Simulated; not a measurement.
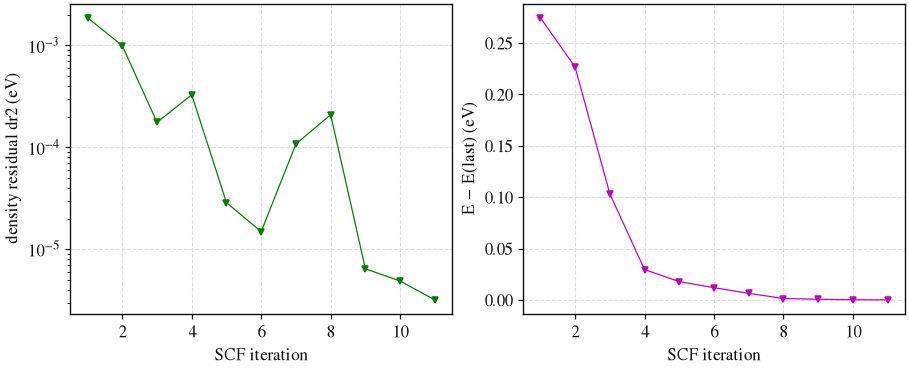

The plot shows the SCF iterations of a calculation: density residual dr2, Harris–Foulkes energy less its last value. The run starts from the density of an earlier run.

Program: an electronic-structure code.

```
crystal:
  lattice:
    - [2.1231445782, -5.4985676197, 0.0]
    - [2.1231445782, 5.4985676197, 0.0]
    - [0.0, 0.0, 4.1337973181]
  atoms:
    - { symbol: Tb, position: [0.8575157048, 0.1424842952, 0.25], spin: 6.86, spin_axis: [1.0, 1.0, 0.0] }
    - { symbol: Tb, position: [0.1424842952, 0.8575157048, 0.75], spin: 6.86, spin_axis: [1.0, 1.0, 0.0] }
    - { symbol: Ga, position: [0.5737052647, 0.4262947353, 0.25] }
    - { symbol: Ga, position: [0.4262947353, 0.5737052647, 0.75] }
basis:
  ecutwfc: 420
  ecutrho_ratio: 4
kpoints:
  mp_grid: { grid: [8, 8, 8] }
hamiltonian:
  xc: pbe
  hubbard: { sites: [{ species: Tb, l: f, u_eff: 6.0 }] }
scf:
  occupations: { method: gaussian, width: 0.05 }
  lower_state_search: "off"
  convergence: { dr2_threshold: 1.0e-09 }
output:
  forces: true
  stress: true
  eigenvalues: true
  populations: true
  hubbard: { sites: [{ species: Tb, l: f }] }
magnetization:
  noncollinear: true
  spin_orbit: true
checkpoint:
  read: start.run
  write: ck
  compress: false
  write_wavefunctions: false
  write_every: 100000
```

Command:
```bash
dft run input.yaml --threads 4 --pin off --max-ram 9216MiB --backend cpu --events-out ev --progress --plain --runs-dir out
```

> How did this run end?

It was still iterating, at step 11, when the time limit ended it. The residual is still falling at the last step (down to 3 × 10⁻⁶). From the first spectrum the program read the system as a metal and chose the Kerker preconditioner.

The PBE+U single point with spin-orbit coupling behind this (4 atoms in its input) was stopped at its time limit after 3.8 min of wall time on 4 threads of Arm Neoverse V1, with a peak memory of 3.6 GiB. The host was shared, and the program was a development build.
